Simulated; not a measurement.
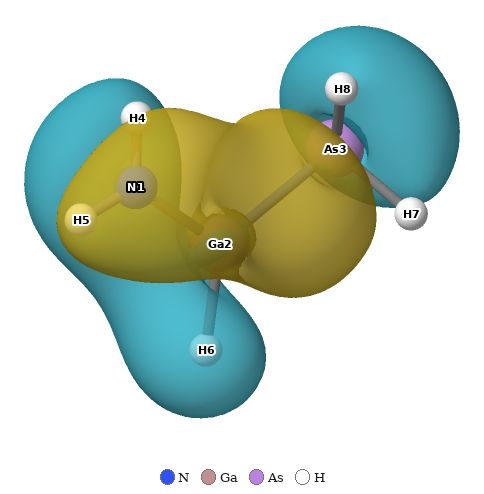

The picture shows: AsGaH5N (SMILES [NH2][GaH][AsH2]). The HOMO−1 at ±0.06 Å⁻³ᐟ² (yellow and cyan are the two phases), seen at an oblique angle.

Computed with RKS LDA/def2-SVPD.

```xyz
8

N    -1.3869    0.9144   -0.8835
Ga    0.0954    0.4735    0.0485
As    0.7817   -1.8117   -0.0275
H    -1.8949    0.2685   -1.4907
H    -1.8027    1.8478   -0.8827
H     0.7420    1.6027    0.9118
H     2.2096   -1.3775   -0.3869
H     0.3927   -1.9063   -1.5100
```

What is the character of this orbital?

By Hirshfeld shares it lies mainly on N1 (about 40 %), As3 (about 25 %) and Ga2 (about 20 %). Its energy is −6.43 eV.

Timing: the LDA/def2-SVPD relaxation behind this (8 atoms in its input) took 22 s (wall time) on 2 threads of AMD EPYC 9R14 (Zen 4), with a peak memory of 0.2 GiB. The host was shared with other jobs. The program was a development build.
